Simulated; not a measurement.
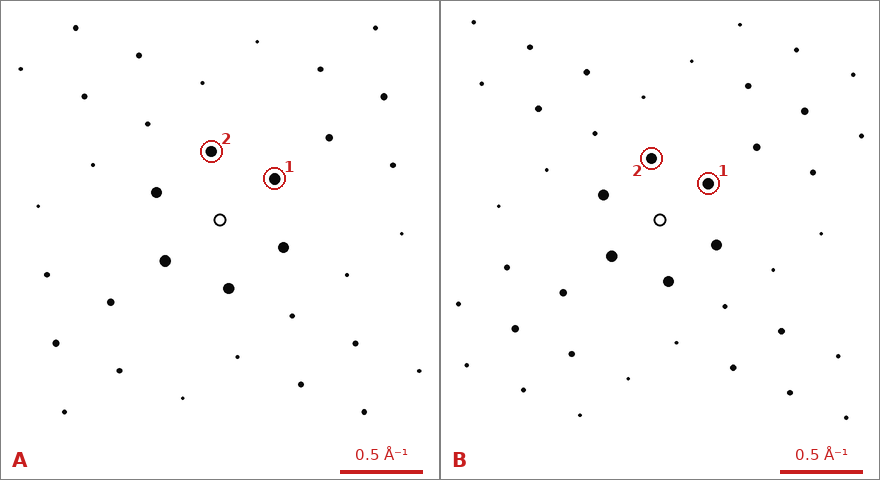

Kinematic electron diffraction patterns (200 kV, B = 0.5 Å², same scale) along [111] of the run's own cell, for the start and the end of one relaxation of LiS2 with DFT PBE, scalar-relativistic, plane waves, PAW. k mesh 12×12×4. The start is a generated model structure, and the relaxation ends in the nearest stationary point of its symmetry, not necessarily the ground state. Spot 1 is -1 1 0 and spot 2 is -1 0 1 in both.

Start structure:

```
CELL_PARAMETERS angstrom
3.11527 0.00000 0.00000
-1.55763 2.69790 0.00000
0.00000 0.00000 12.11712
ATOMIC_POSITIONS crystal
Li 0.33333 0.66667 0.25000
Li 0.66667 0.33333 0.75000
S 0.33333 0.66667 0.62750
S 0.66667 0.33333 0.12750
S 0.33333 0.66667 0.87250
S 0.66667 0.33333 0.37250
```

Q: Which pattern belongs to the start structure, and which to the relaxed one?

A: B is the start: its cell gives d(1) = 2.698 Å, d(2) = 2.633 Å and an angle of 60.8°. A is the relaxed structure, with d(1) = 2.382 Å (-11.7 %), d(2) = 2.357 Å (-10.5 %) and 60.3°.

Q: Summarise the relaxation behind the change.

A: The volume changed by +6.1 % to 18.01 Å³ an atom; with the mean shift removed, the atoms moved by up to 0.06 Å relative to the cell; the space group stayed P6_3/mmc (No. 194); the free energy fell by 340 meV an atom. Relaxed cell: a = 2.750 Å, b = 2.750 Å, c = 16.498 Å, α = 90.00°, β = 90.00°, γ = 120.00°.

The PBE cell relaxation behind this (6 atoms in its input) took 2.6 min of wall time on one thread of Arm Neoverse V1, with a peak memory of 0.42 GiB. The command was `dft run input.yaml --threads 1 --pin off --max-ram 2560MiB --backend cpu --events-out ev --progress --plain --runs-dir out`. The host was shared with other jobs. The program was a development build.
